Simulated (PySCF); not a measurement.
C5H5BF2 (SMILES FBC1=CCC(F)=C1)

Input file:

```
{"job": {"kind": "nmr", "xc": "PBE0", "basis": "pcSseg-1", "pop": false}, "charge": 0, "multiplicity": 1}
F      2.898940     0.531541    -1.166189
B      2.304863     0.189288    -0.045316
C      0.749747     0.029705    -0.012922
C     -0.001204    -1.070476    -0.218779
C     -1.456140    -0.760324    -0.088915
C     -1.408450     0.694163     0.225709
F     -2.529140     1.399838     0.429665
C     -0.151722     1.147207     0.270238
H      3.003777     0.039201     0.888922
H      0.361417    -2.054506    -0.451056
H     -1.935011    -1.335798     0.705945
H     -2.006830    -0.960778    -1.010284
H      0.169753     2.150939     0.472980
```

Launched as:

```sh
OMP_NUM_THREADS=1 python ens_run.py task.json out
```

Geometry: GFN2-xTB.

Computed with PySCF, PBE0/pcSseg-1, SCF density, gas phase, non-relativistic.

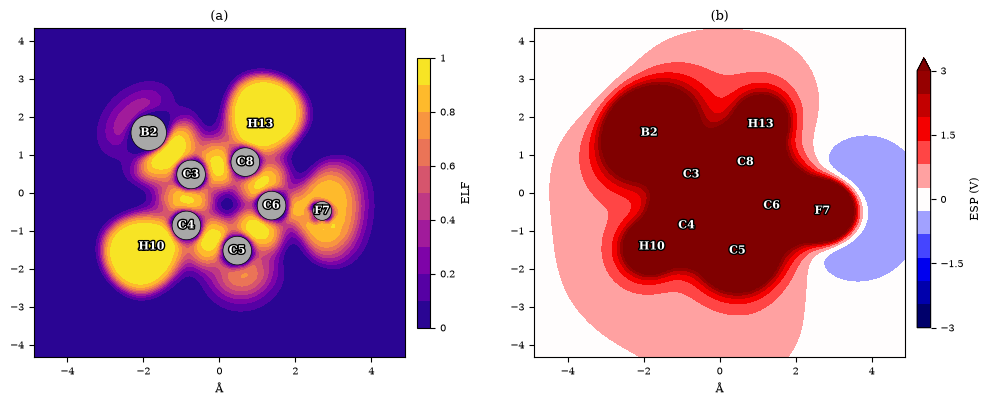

Figure 1. (a) ELF; (b) molecular electrostatic potential on the plane of atoms C3, C4 and H10. Grey discs cover the atomic cores in the ELF map.

Q: What does the map show?

A: The section cuts through B, C, F and H sites.
C–C (1.34 Å): the ELF peaks at about 0.95 between the atoms: a multiple bond.
C–F (1.34 Å): the ELF peaks at about 0.85 between the atoms (a shared but strongly polarised pair).
C–B (1.56 Å): the ELF peaks at about 1 between the atoms (localised, covalent bonding).
C–H (1.07 Å): the ELF climbs to about 1 towards the hydrogen, as it does in any bond to H; an ordinary covalent bond to hydrogen.
C–C (1.46 Å): the ELF peaks at about 0.95 between the atoms (localised, covalent bonding).
The ELF also peaks beside F7, away from the bonds: lone-pair regions.
In this plane, outside the dense part of the molecule, the potential is most negative (−0.8 V) near F7.

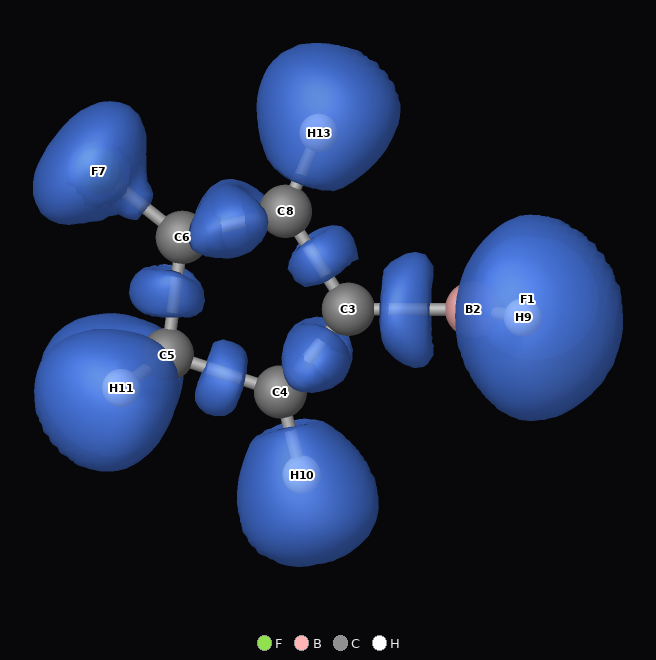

Figure 2. Isosurface of the electron localisation function at 0.75 (blue), seen across its widest extent. Only the valence region is drawn (cores and ρ < 0.01 e/Å³ removed).

Q: What do the ELF domains correspond to?

A: The surface consists of one region between bonded B–C atoms (shared pairs), five regions between bonded C–C atoms (shared pairs), five regions around hydrogen nuclei and two regions on F in which the atom's valence shell and bonds are merged.


B–F (1.31 Å): the ELF peaks at about 0.85 between the atoms: a polar covalent bond.

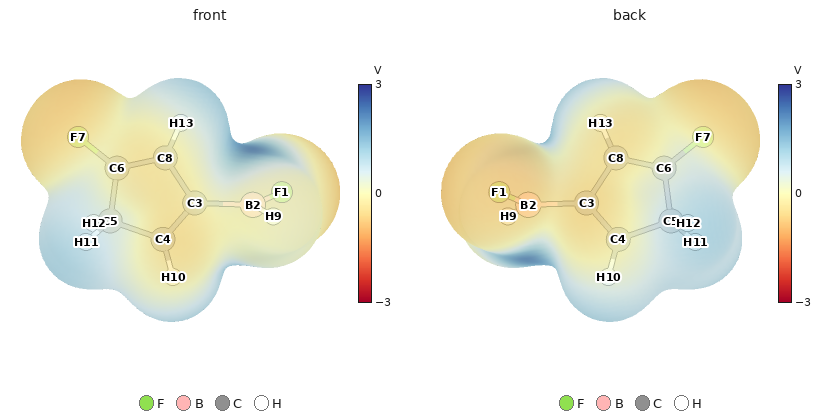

Figure 3. The molecular electrostatic potential painted on the density surface at 0.002 e/bohr³, seen from the front and from behind; the colour scale runs from red (negative) to blue (positive).

Q: Describe the electrostatic potential map.

A: The most negative region (about −0.8 V) lies over F1, the most positive (about +2.1 V) over B2.

Time and hardware: the PBE0/pcSseg-1 NMR shielding run behind this (13 atoms in its input) needed 38 s of wall time on one thread of AMD EPYC, with a peak memory of 0.76 GiB. The host was shared, so the time is rough.
